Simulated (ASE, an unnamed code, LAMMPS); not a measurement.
**Localised basis functions on (7,0) carbon nanotube in a second wall (184 atoms)**

Wanted: errors and times of a linear-scaling basis for (7,0) carbon nanotube in a second wall (184 atoms). A setting counts as converged where the r.m.s. difference of forces stays under 1 % of the r.m.s. force.

Main program and level: unnamed code; Kohn-Sham DFT, r2SCAN+D4, PAW (set soft_2), plane waves.

### Step 1. Set-up

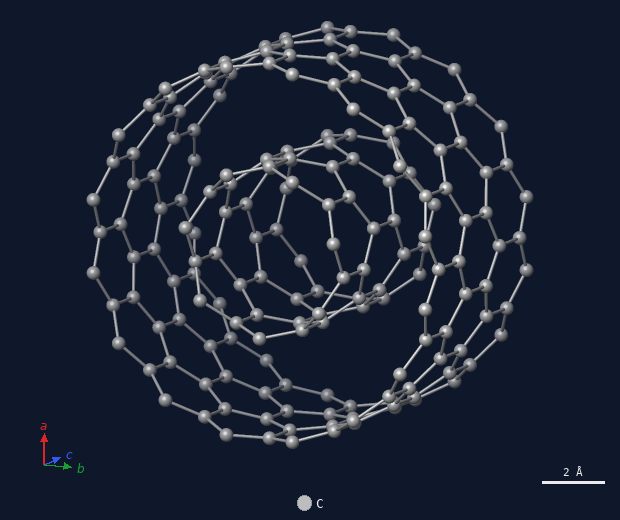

Start, viewed at a slant to the c axis; carbon light grey.

The cell holds 184 atoms: 184 C. Its edges and angles: a = 22.529 Å, b = 22.529 Å, c = 8.363 Å, α = 90.0°, β = 90.0°, γ = 90.0°. It derives from C (graphene). Graphene sheet (a = 2.46 Å) rolled into a (7,0) tube of diameter 5.48 Å inside an (16, 0) tube, 2 periods, 10 Å of vacuum; minimised with a classical potential (one cell length free). Regions: inner wall, 56 atoms (56 C); outer wall, 128 atoms (128 C). Vacuum lies along a and b. The structure repeats along c.

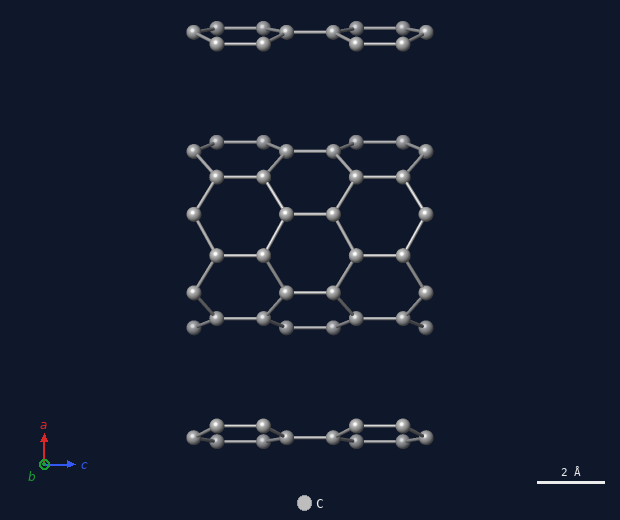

A slice 6 Å thick through the middle of the cell.

What the set-up can't give: Beside vacuum, support functions can miss their usual error bounds without a warning. Only the Γ point is sampled, in a cell whose periodic width is 8 Å.

### Step 2. Making the structure

A minimisation with a classical potential prepares the built cell.

This step: classical potential: AIREBO (Stuart, Tutein and Harrison, J. Chem. Phys. 112, 6472 (2000)) (LAMMPS stable Jul 2025 - Update 4).

Contents of in.lammps:

```
units metal
atom_style atomic
boundary p p p
atom_modify map array
read_data structure.data
pair_style airebo 3.0 1 1
pair_coeff * * CH.airebo C
thermo_style custom step temp pe press lx ly lz fmax
thermo 200
min_style cg
minimize 0 1e-4 3000 30000
fix box all box/relax z 0.0 vmax 0.001
minimize 0 1e-4 3000 30000
unfix box
minimize 0 1e-4 2000 20000
write_data relaxed.data nocoeff
```

Started as:

```console
lmp -in in.lammps -log log.lammps -screen none -nocite
```

Log:

```text
LAMMPS (22 Jul 2025 - Update 4)
  184 atoms
   Step          Temp          PotEng         Press            Lx             Ly             Lz            Fmax     
         0   0             -1354.8225     -32787.432      22.528677      22.528677      8.52169        0.41604215   
        48   0             -1356.0062     -23584.55       22.528677      22.528677      8.52169        1.5405281e-05
Loop on 1 procs for 48 steps with 184 atoms
Minimization stats:
  Stopping criterion = force tolerance
  Energy initial, next-to-last, final = 
     -1354.82248582223  -1356.00618768076  -1356.00618768087
  Force two-norm initial, final = 4.2189187 7.9231524e-05
  Force max component initial, final = 0.41604215 1.5405281e-05
  Iterations, force evaluations = 48 96
   Step          Temp          PotEng         Press            Lx             Ly             Lz            Fmax     
[... 5 lines left out ...]
Loop on 1 procs for 556 steps with 184 atoms
Minimization stats:
  Stopping criterion = force tolerance
  Energy initial, next-to-last, final = 
     -1356.00618768087    -1357.789539327  -1357.78953932706
  Force two-norm initial, final = 190.99859 9.4577509e-05
  Force max component initial, final = 190.99859 1.1156788e-05
  Iterations, force evaluations = 556 1095
   Step          Temp          PotEng         Press            Lx             Ly             Lz            Fmax     
       604   0             -1357.7895     -0.023190098    22.528677      22.528677      8.3627567      1.1156788e-05
       605   0             -1357.7895     -0.019727621    22.528677      22.528677      8.3627567      7.6213129e-06
Loop on 1 procs for 1 steps with 184 atoms
Minimization stats:
  Stopping criterion = force tolerance
  Energy initial, next-to-last, final = 
     -1357.78953932706  -1357.78953932706  -1357.78953932711
  Force two-norm initial, final = 9.4439044e-05 7.3238934e-05
  Force max component initial, final = 1.1156788e-05 7.6213129e-06
  Iterations, force evaluations = 1 2
```

### Step 3. Plane-wave single point

This run is the reference for what follows, at a cutoff of 500 eV.

Contents of input.yaml:

```yaml
crystal:
  lattice:
    - [22.52868, 0.0, 0.0]
    - [0.0, 22.52868, 0.0]
    - [0.0, 0.0, 8.36276]
  atoms:
    - { symbol: C, position: [0.6234, 0.5, 0.17532] }
    - { symbol: C, position: [0.61118, 0.55354, 0.09368] }
    - { symbol: C, position: [0.57694, 0.59648, 0.17532] }
    - { symbol: C, position: [0.52746, 0.62031, 0.09368] }
    - { symbol: C, position: [0.61118, 0.55354, 0.42532] }
    - { symbol: C, position: [0.57694, 0.59648, 0.34368] }
    - { symbol: C, position: [0.47254, 0.62031, 0.17532] }
    - { symbol: C, position: [0.42306, 0.59648, 0.09368] }
    - { symbol: C, position: [0.52746, 0.62031, 0.42532] }
    - { symbol: C, position: [0.47254, 0.62031, 0.34368] }
    - { symbol: C, position: [0.38882, 0.55354, 0.17532] }
    - { symbol: C, position: [0.3766, 0.5, 0.09368] }
    - { symbol: C, position: [0.42306, 0.59648, 0.42532] }
    - { symbol: C, position: [0.38882, 0.55354, 0.34368] }
    - { symbol: C, position: [0.38882, 0.44646, 0.17532] }
    - { symbol: C, position: [0.42306, 0.40352, 0.09368] }
    - { symbol: C, position: [0.3766, 0.5, 0.42532] }
    - { symbol: C, position: [0.38882, 0.44646, 0.34368] }
    - { symbol: C, position: [0.47254, 0.37969, 0.17532] }
    - { symbol: C, position: [0.52746, 0.37969, 0.09368] }
    - { symbol: C, position: [0.42306, 0.40352, 0.42532] }
    - { symbol: C, position: [0.47254, 0.37969, 0.34368] }
    - { symbol: C, position: [0.57694, 0.40352, 0.17532] }
    - { symbol: C, position: [0.61118, 0.44646, 0.09368] }
    - { symbol: C, position: [0.52746, 0.37969, 0.42532] }
    - { symbol: C, position: [0.57694, 0.40352, 0.34368] }
    - { symbol: C, position: [0.61118, 0.44646, 0.42532] }
    - { symbol: C, position: [0.6234, 0.5, 0.34368] }
    - { symbol: C, position: [0.77501, 0.5, 0.17602] }
    - { symbol: C, position: [0.76967, 0.55364, 0.09298] }
    - { symbol: C, position: [0.75401, 0.60521, 0.17603] }
    - { symbol: C, position: [0.72864, 0.65277, 0.09298] }
    [... 146 atom lines left out ...]
    - { symbol: C, position: [0.75401, 0.39479, 0.67603] }
    - { symbol: C, position: [0.76967, 0.44636, 0.59298] }
    - { symbol: C, position: [0.72864, 0.34723, 0.92603] }
    - { symbol: C, position: [0.75401, 0.39479, 0.84297] }
    - { symbol: C, position: [0.76967, 0.44636, 0.92603] }
    - { symbol: C, position: [0.77501, 0.5, 0.84298] }
kpoints:
  mp_grid: { grid: [1, 1, 1] }
hamiltonian:
  xc: r2scan
  dispersion: d4
scf:
  occupations: { method: gaussian, width: 0.025 }
output:
  forces: true
  populations: true
  dos:
    method: { smearing: { sigma: 0.08 } }
    de: 0.1
    projected:
      site_lists:
        C: [C]
        inner_wall: [0, 1, 2, 3, 4, 5, 6, 7, 8, 9, 10, 11, 12, 13, 14, 15, 16, 17, 18, 19, 20, 21, 22, 23, 24, 25, 26, 27, 92, 93, 94, 95, 96, 97, 98, 99, 100, 101, 102, 103, 104, 105, 106, 107, 108, 109, 110, 111, 112, 113, 114, 115, 116, 117, 118, 119]
  eigenvalues: true
  write_density: true
  write_potential: true
  volumetric_format: npy
```

Started as:

```console
dft run input.yaml --threads 8 --pin off --max-ram 15872MiB --backend cpu --events-out ev --progress --plain --runs-dir out
```

Log:

```text
Warning: the atoms were moved onto the symmetric positions of the space group found under crystal.symmetry.tolerance 1.0e-5 (fractional; no operation is sought that the atoms, as they stand in a round, miss by more than twice it, and no atom is moved by as much as it), and the run uses the moved positions. [...]
Engine: dft, aarch64-unknown-linux-gnu
Pseudopotentials: kind: paw
Pseudopotential: C, paw, valence charge 4, recommended cutoff 500 eV (meta_gga), C.paw
[... 6 lines on functional and potentials left out ...]
Crystal: 184 atoms, lattice volume = 4244.447 Å³
Basis set: ecut = 500 eV, 107703 PW (Γ), exchange–correlation on 720×720×256 points (64 copies of the dense FFT grid, shifted against one another)
Bands: 552, of which v1, the nominal top of the filled ones, is band 368 counted from 1 (367 counted from 0)
Symmetry: 8 space group operations
Space group: Pmm2 (ITA 25), of the structure as read, at distance tolerance 1.6e-4 Å
k-points: 1
[... 4 lines on functional and potentials left out ...]
Initial density: superposition of atomic densities (neutral atoms: chi_scale 0, normalization atom), corrected by the library's trained network
Initial wavefunctions: pseudopotential atomic-orbital guess
Functional: x = r2scan, c = r2scan; τ floored in thin density (d = 2e-4 eV/Å³)
SCF iter   1: F=—  HF=-46275.052834 eV  |F-HF|=—  |Δ(HF+E_count)|=         —  Δρ=5.87e-3  dr2=1.03e0  dr2_τ=4.18e1  ethr=1.77e-3  ⟨swp⟩=7.0  Hψ=2579  notcnv=0  defer=156
preconditioner: auto → LDOS  [insulator: Δε(μ)=0.084 eV  Ē_g=15.809 eV  σ=0.025 eV  W_gap=0.98  n_scr=604 (ndim 8)  ℏωp=15.5 eV  f_vac=0.609  D(μ)=7.31/eV (n_scr^D=12)  ε∞_Penn≈2.0  β→1.0]
SCF iter   2: F=—  HF=-46279.118991 eV  |F-HF|=—  |Δ(HF+E_count)|=    4.07e0  Δρ=2.94e-3  dr2=3.22e0  dr2_τ=2.02e-2  ethr=1.40e-4  ⟨swp⟩=3.0  Hψ=1012  notcnv=0  defer=177
SCF iter   3: F=—  HF=-46278.906054 eV  |F-HF|=—  |Δ(HF+E_count)|=   2.13e-1  Δρ=6.37e-4  dr2=5.46e-2  dr2_τ=4.51e-3  ethr=1.40e-4  ⟨swp⟩=2.0  Hψ=666  notcnv=0  defer=177
SCF iter   4: F=—  HF=-46278.911410 eV  |F-HF|=—  |Δ(HF+E_count)|=   5.36e-3  Δρ=2.40e-4  dr2=2.62e-2  dr2_τ=7.76e-5  ethr=7.42e-6  ⟨swp⟩=2.0  Hψ=653  notcnv=0  defer=177
SCF iter   5: F=—  HF=-46278.909763 eV  |F-HF|=—  |Δ(HF+E_count)|=   1.65e-3  Δρ=1.39e-4  dr2=7.33e-3  dr2_τ=2.84e-5  ethr=3.56e-6  ⟨swp⟩=1.0  Hψ=375  notcnv=0  defer=177
SCF iter   6: F=—  HF=-46278.909285 eV  |F-HF|=—  |Δ(HF+E_count)|=   4.77e-4  Δρ=4.12e-5  dr2=6.92e-4  dr2_τ=2.65e-6  ethr=9.96e-7  ⟨swp⟩=1.0  Hψ=375  notcnv=0  defer=177
SCF iter   7: F=—  HF=-46278.909454 eV  |F-HF|=—  |Δ(HF+E_count)|=   1.69e-4  Δρ=3.10e-5  dr2=4.16e-4  dr2_τ=3.20e-6  ethr=9.41e-8  ⟨swp⟩=2.0  Hψ=626  notcnv=0  defer=177
SCF iter   8: F=—  HF=-46278.909469 eV  |F-HF|=—  |Δ(HF+E_count)|=   1.50e-5  Δρ=8.61e-6  dr2=3.25e-5  dr2_τ=1.31e-7  ethr=5.65e-8  ⟨swp⟩=2.0  Hψ=376  notcnv=0  defer=177
SCF iter   9: F=—  HF=-46278.910526 eV  |F-HF|=—  |Δ(HF+E_count)|=   1.06e-3  Δρ=3.64e-6  dr2=5.17e-6  dr2_τ=1.09e-8  ethr=4.42e-9  ⟨swp⟩=2.0  Hψ=629  notcnv=0  defer=177
SCF iter  10: F=—  HF=-46278.910526 eV  |F-HF|=—  |Δ(HF+E_count)|=   1.34e-7  Δρ=1.14e-6  dr2=4.78e-7  dr2_τ=1.90e-9  ethr=7.02e-10  ⟨swp⟩=2.0  Hψ=694  notcnv=0  defer=177
SCF iter  11: F=-46278.910526 eV  HF=-46278.910526 eV  |F-HF|=1.02e-9  |Δ(HF+E_count)|=   9.79e-9  Δρ=1.91e-7  dr2=3.29e-9  dr2_τ=4.68e-11  ethr=1.36e-11  ⟨swp⟩=38.0  Hψ=6843  notcnv=0
SCF 1 converged in 11 iterations: F = -46278.910526 eV  dr2 = 3.29e-9
  greatest PAW one-centre occupation: 0.697 electrons in one spin orbital (limit 2), on the C atom at site 181 (counted from 0), in its partial waves of l = 0
WARN: The output density's exchange-correlation potential varies sharply where the density is thin. Do not read a vacuum level from v_tot or v_xc, or from such a field of the output density. On a cell that repeats whose density bears no net charge and no dipole along the vacuum's axis use v_es (v_loc + v_h of the components); [...]
SCF converged after 11 iterations
Free energy (F): -46278.910526 eV
Harris-Foulkes:  -46278.910526 eV  (|F-HF|=1.02e-9)
Internal energy: -46278.897011 eV  (E = F + TS)
E sigma→0 (E₀):  -46278.903768 eV
Entropy (-TS):   -0.013515 eV (-0.073 meV/atom)
Fermi energy:    -0.141822 eV
--- Per-component energies (eV) ---
  E_band       = -7242.108961
  E_kinetic    = 16950.476650
  E_local      = -402602.480291  (includes V_loc(G=0)·N_el)
  E_nonlocal   = 5014.041640
  E_hartree    = 193046.628798
  E_xc         = -8737.314940
  E_vxc        = -12111.421351  (∫ρ·V_xc dr)
  E_paw        = -18581.945889  (= ΣΔE_a)
  E_vpaw       = -1267.711727  (= ΣTr[D̂ρ^β])
  E_aug_tail   = 0.001019  (compensation charges beyond the density's cutoff)
  E_vtau       = 681.748391  (kinetic-family band-sum trace: ∫τ·v_τ [+ j·A + Jᵃ·Aᵃ] dr)
  E_ewald      = 168646.669368
  E_disp       = -10.414997  (pairwise vdW)
  E_core_change = -4.558367  (= ΣΔE_core)
  E_smearing   = -0.013515  (= −TS)
  E_closure    = -0.000000  (closes the sum)
  Σ components = -46278.910526   (vs F -46278.910526, Δ=0.00e0)
--- Forces (eV/Å), atoms counted from 1 ---
  atom   1  C     -0.01007480     0.00000000    -0.26185147
  atom   2  C     -0.00753061    -0.00203756     0.26364925
  atom   3  C     -0.00609532    -0.00656103    -0.26371710
  atom   4  C     -0.00219371    -0.01040521     0.26264370
  atom   5  C     -0.00753061    -0.00203756    -0.26364925
  atom   6  C     -0.00609532    -0.00656103     0.26371710
  atom   7  C      0.00241024    -0.00756069    -0.26414245
  atom   8  C      0.00504802    -0.00826381     0.26333354
  atom   9  C     -0.00219371    -0.01040521    -0.26264370
  atom  10  C      0.00241024    -0.00756069     0.26414245
  atom  11  C      0.00986926    -0.00151890    -0.26260028
  atom  12  C      0.00701907     0.00000000     0.26353385
  atom  13  C      0.00504802    -0.00826381    -0.26333354
  atom  14  C      0.00986926    -0.00151890     0.26260028
[...]
atom 183  C      0.12375380    -0.02236494    -0.73942213
  atom 184  C      0.11092388     0.00000000     0.73540909
  max |Σ_I F_I| component: 4.08e-5 eV/Å
--- Band table (eV) ---
  k-point 0: bands = ["-21.3403", "-21.1831", "-21.1429", "-21.1428", [... 536 levels ...], "8.3823", "8.4780", "8.4781", "8.4817", "8.4819", "8.5166", "8.5174", "8.5175", "8.5180", "8.5525", "8.5585", "8.5637"]
--- Löwdin populations: 184 sites ---
  site symbol       q [e]
     0      C      3.9684
     1      C      3.9685
     2      C      3.9685
[...]
183      C      3.9556
  spilling = 0.010108 (of n_electrons = 736.000000)
```

The job ended after 1.8 min (8 threads of Arm Neoverse V2, shared host; peak memory 13 GiB).

The program notes that positions were snapped to a detected symmetry and the exchange-correlation potential is rough where the density is thin.

The run gave:

```yaml
free_energy: -46278.9105 eV
free_energy_per_atom: -251.5158 eV/atom
scf_cycles: 11
r_m_s_force_component: 0.3723 eV/Å
longest_force: 0.7709 eV/Å
fermi_energy: -0.1418 eV
levels_partly_filled_by_over_2_per_cent: 3
spilling_of_the_projection: 0.01011
```

Length of the force by element:

```
element  coordination  atoms  mean length of the force (eV/Å)  spread  least   most
      C           all    184                            0.604   0.226  0.262  0.771
```

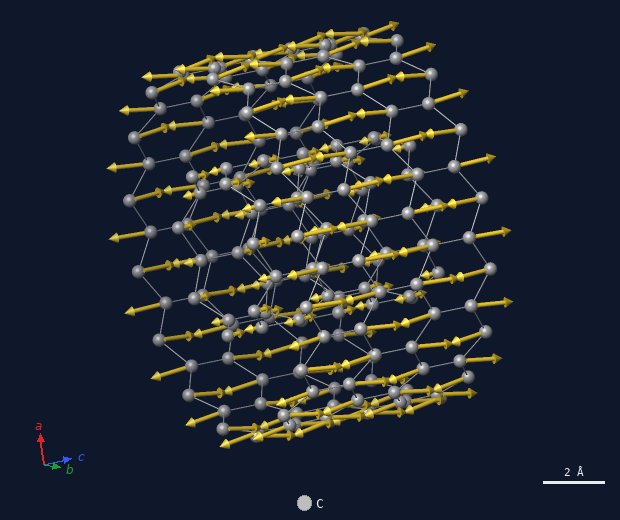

Forces as arrows; the longest in the cell is 0.771 eV/Å.

The mean of these charges, 0.040 e, is only the charge that the projection spills.

Löwdin charges by element (they lack the spilled electrons, 0.040 e an atom on average):

```
element  coordination  atoms  mean charge (e)  spread   least    most
      C           all    184           0.0404  0.0059  0.0315  0.0444
```

By region:

```
    region  atoms  mean length of the force (eV/Å)
inner wall     56                            0.263
outer wall    128                            0.753
```

States in the cell by windows of 1 eV, zero at the Fermi level; the larger projections on atomic orbitals stand beside the total:

```
from (eV)  to (eV)  total    C p  inner wall  C s
      -10       -9   21.6   17.3         4.0  4.1
       -9       -8   46.9   40.5        22.3  5.8
       -8       -7   52.7   46.7         9.5  5.4
       -7       -6  105.8  101.3        31.0  3.7
       -6       -5   58.0   56.2        16.5  1.4
       -5       -4   35.5   34.7         8.8  0.6
       -4       -3   39.9   39.6        13.5  0.2
       -3       -2   38.6   38.4        12.6  0.1
       -2       -1   16.9   16.7         5.9  0.1
       -1        0   15.1   14.9         5.5  0.1
        0        1   17.4   16.8         9.1  0.4
        1        2   20.9   20.0         0.5  0.2
        2        3   28.0   26.4        11.3  0.1
        3        4   17.4   13.8         3.2  0.8
        4        5   43.8   25.2        15.2  1.1
```

The curve was stored every 0.100 eV, coarse against its broadening of 0.08 eV, so these counts are rough.

Between -22 and -10 eV lie 302 more states.

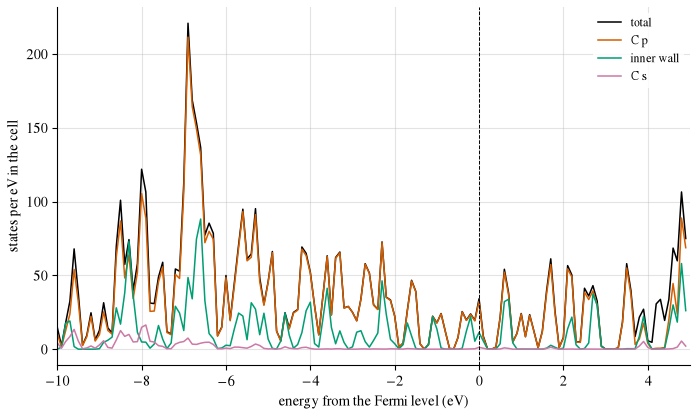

Total and projected density of states, with the broadening of the input.

The levels nearest the highest filled one (over half full), pooled over k-points and spins:

```
level less the highest filled one (eV)  occupation
                                -0.372           2
                                -0.372           2
                                -0.196           2
                                -0.195           2
                               -5.0e-4        1.90
                                     0        1.90
                                0.0515         0.2
                                 0.584           0
                                 0.584           0
                                 0.657           0
                                 0.657           0
                                 0.708           0
```

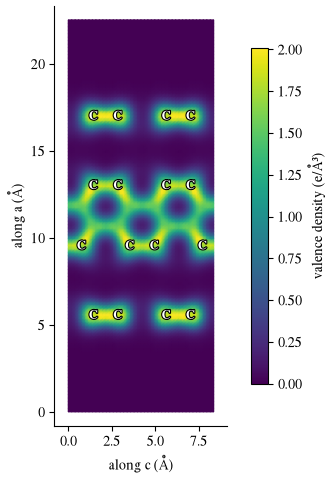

Valence density in the ca plane at fractional y = 0.395, with atoms of C within 0.2 Å of it. It is the smooth field of the valence electrons, not physical close to the nuclei.

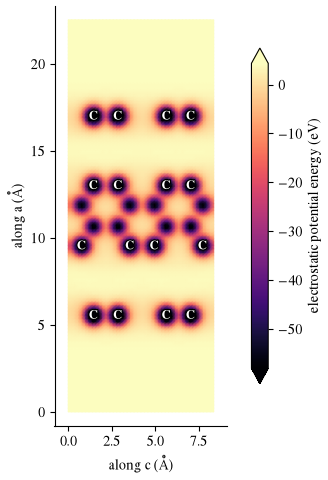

Electrostatic potential energy in the ca plane at fractional y = 0.395, with atoms of C within 0.2 Å of it. With pseudopotentials it is smooth inside the atoms' cores, unlike the true potential.

Löwdin charges run from +0.03 to +0.04 e, about a mean that is the spilled charge alone. Within 0.4 eV of the Fermi level the largest share is C p (98 % of the projected weight).

(Continued in part 2 of 2.)

[Logs are printed without paths, hosts, clocks, repeated set-up lines and the standing remarks that a program may print on its own settings, such as how far it seeks lower states.]

[Hosts, paths, dates, database ids (printed as entryN), source tags and the programs' standing remarks are cut or masked in the printed files.]
